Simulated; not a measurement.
# Layer-resolved density of states of OH/Ni(100)

The density of states of OH/Ni(100), projected onto the atoms of each layer (PBEsol, 6 × 6 k-points in the plane). Symbols along the top name the layers, the dashed line is the Fermi level. The brightest or darkest 1 % of values share one colour.

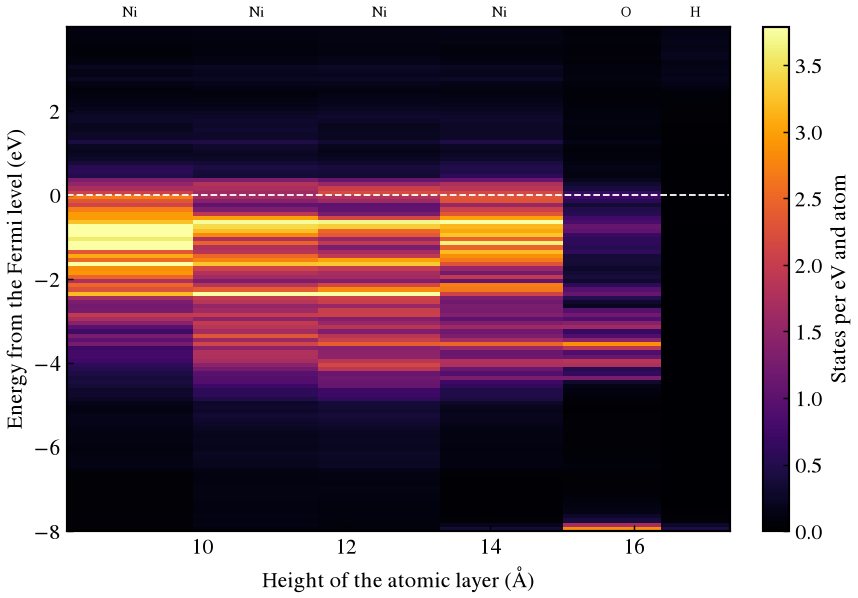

Within 1 eV of the Fermi level the Ni layer at 9.0 Å has the most states, 2.03 per eV and atom, and the H layer at 16.9 Å the fewest, 0.01. There is one OH to 12.4 Å² of surface. OH sits on the upper face alone, on top of metal atoms; whether it would rather sit elsewhere isn't told here. The lower face is bare.

Unless a measurement is named, the values are calculated.

The run (relaxation of atoms and DOS, PBEsol, spin-polarised, Ni8HO, 20 atoms, k-mesh 6×6×1, cutoff 420 eV) took 11 min on 4 threads of Arm Neoverse V2, shared host.
